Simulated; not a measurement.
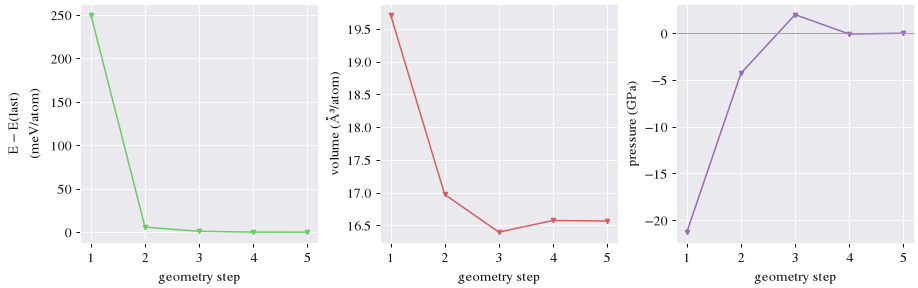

History of a geometry optimisation. Atoms and cell relax. A closing SCF on a freshly chosen basis isn't drawn.

```
crystal:
  lattice:
    - [0.0, 2.70152072, 2.70152072]
    - [2.70152072, 0.0, 2.70152072]
    - [2.70152072, 2.70152072, 0.0]
  atoms:
    - { symbol: Ir, position: [0.0, 0.0, 0.0] }
    - { symbol: As, position: [0.5, 0.5, 0.5] }
kpoints:
  mp_grid: { grid: [6, 6, 6], shift: [0, 0, 0] }
magnetization:
  spin_polarized: true
scf:
  occupations: { method: fermi_dirac, width: 0.0475 }
  convergence: { dr2_threshold: 1.0e-09 }
hamiltonian:
  pseudopotentials: { kind: paw }
  xc: r2scan
  hubbard:
    projectors: all-electron-ortho-atomic
    sites: [{ species: Ir, l: d, u_eff: 1.2 }]
basis:
  ecutwfc: 420
output:
  forces: true
  stress: true
  eigenvalues: true
relax:
  max_steps: 40
  cell: {}
```

Command:
```bash
dft run input.yaml --threads 1 --pin off --max-ram 2560MiB --backend cpu --events-out ev --progress --plain --runs-dir out
```

Q: How did the optimisation end?

A: The optimisation met its thresholds at geometry 5, counting the start as the first. The energy fell by about 250 meV/atom from the first step to the last. All forces vanish by symmetry, so only the cell moves.

Q: What happens to the cell?

A: The volume shrinks from 19.7 to 16.6 Å³ per atom (−16 %), as the pressure goes from −21 GPa to about 0 GPa. The start was expanded.

Run time: the run behind this (2 atoms in its input) needed 9.6 s on one thread of Intel Xeon 6975P-C (Granite Rapids), with a peak memory of 0.52 GiB. The host was shared, and the program was a development build.
